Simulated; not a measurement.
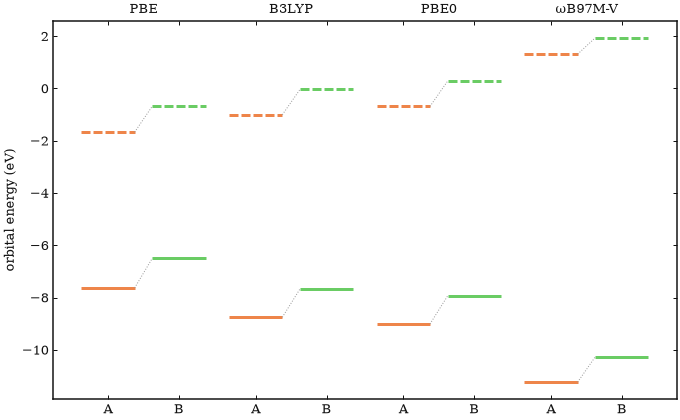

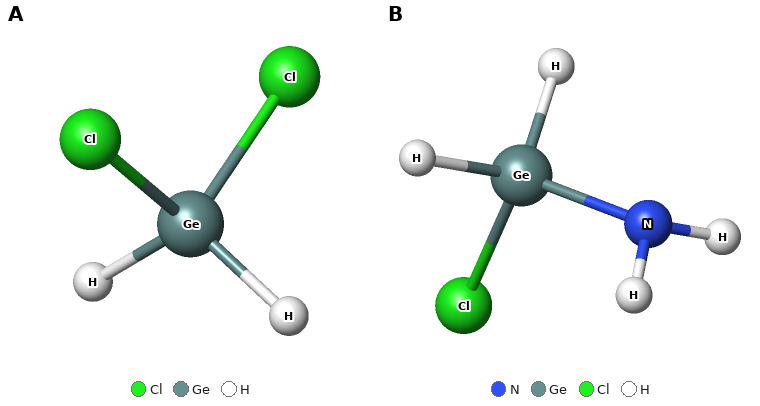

One change: A, GeH₂Cl₂ (SMILES [Cl][GeH2][Cl]), becomes B, GeNH₄Cl (SMILES [NH2][GeH2][Cl]). Cl on Ge is replaced by NH₂. HOMO (solid) and LUMO (dashed) computed in def2-TZVPP at PBE0-D4/def2-TZVP geometries, both minima by their frequencies, gas phase. Empty levels above zero depend strongly on the basis.

What does the change do to HOMO and LUMO?

Answer. PBE: the HOMO rises by 1.14 eV, the LUMO rises by 1.00 eV, and the separation goes from 5.96 to 5.82 eV. B3LYP: the HOMO rises by 1.09 eV, the LUMO rises by 0.97 eV, and the separation goes from 7.75 to 7.63 eV. PBE0: the HOMO rises by 1.08 eV, the LUMO rises by 0.97 eV, and the separation goes from 8.32 to 8.22 eV. ωB97M-V: the HOMO rises by 0.97 eV, the LUMO rises by 0.63 eV, and the separation goes from 12.55 to 12.20 eV.

Do the functionals agree on the effect?

Answer. They agree on the direction for both levels; the HOMO shift lies between 0.97 and 1.14 eV and the LUMO shift between 0.63 and 1.00 eV, while the separations themselves differ by up to 6.6 eV between functionals.
